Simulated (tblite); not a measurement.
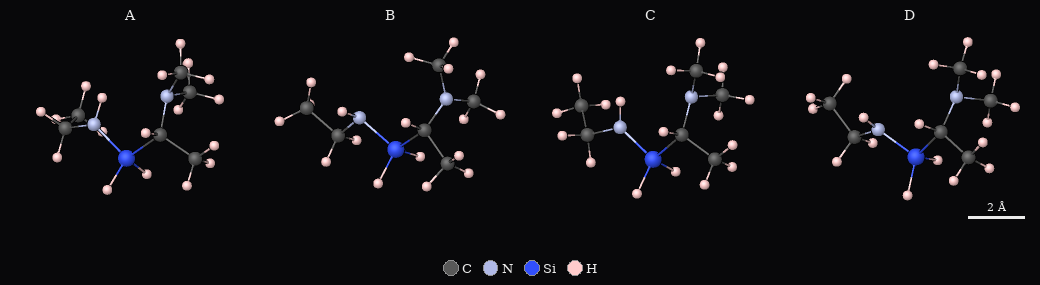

4 geometries from one relaxation of C₆H₁₈N₂Si, in shuffled order. The picture is a ball-and-stick view, seen at a tilt.

Method: tblite, GFN2-xTB geometry optimisation, gas phase. 

> Order the frames from highest to lowest energy.

B, D, C, A. They are steps 0, 91, 161, 262, at +1.203 eV, +0.137 eV, +0.074 eV relative to the last. The largest move after the best rigid fit is that of an H atom, 2.91 Å. By element the largest moves are H 2.91 Å, C 1.27 Å, N 0.70 Å, Si 0.53 Å. Among the contacts that change: N–Si 1.789 → 1.709 Å, C–N 1.402 → 1.460 Å, C–N 1.388 → 1.445 Å, H–Si 1.439 → 1.479 Å. Bond angles that change, for instance: C–N–Si 107.4° → 123.9°, C–N–C 121.4° → 111.2°, N–Si–C 111.7° → 104.2°. Among other motions, groups turn about C–C by about 55°, C–Si by about 25°. Over 262 geometry steps the energy falls by 1.203 eV.

Cost: the GFN2-xTB geometry optimisation behind this (27 atoms in its input) took 2.4 s (wall time) on one thread of Intel Xeon 6975P-C, with a peak memory of 0.19 GiB. The host was shared with other jobs.
